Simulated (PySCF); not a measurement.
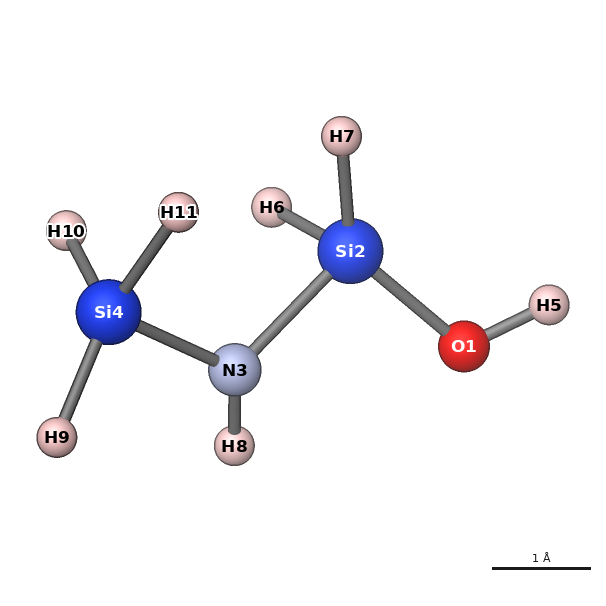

The atoms are numbered. Geometry: a frame of a GFN2-xTB molecular-dynamics simulation, not a minimum.

What are the angles Si2–O1–H5, O1–Si2–N3, O1–Si2–H6, O1–Si2–H7, N3–Si2–H6, N3–Si2–H7, Si2–N3–Si4, Si2–N3–H8, Si4–N3–H8, N3–Si4–H9, N3–Si4–H10, N3–Si4–H11?

| angle | degrees |
| --- | --- |
| Si2–O1–H5 | 112.8 |
| O1–Si2–N3 | 98.3 |
| O1–Si2–H6 | 106.8 |
| O1–Si2–H7 | 138.4 |
| N3–Si2–H6 | 90.1 |
| N3–Si2–H7 | 116.7 |
| Si2–N3–Si4 | 112.9 |
| Si2–N3–H8 | 113.6 |
| Si4–N3–H8 | 128.8 |
| N3–Si4–H9 | 96.1 |
| N3–Si4–H10 | 88.4 |
| N3–Si4–H11 | 99.5 |

Time and hardware: the PBE0/pcSseg-1 NMR shielding run behind this (11 atoms in its input) took 20 s on one thread (processor not recorded).
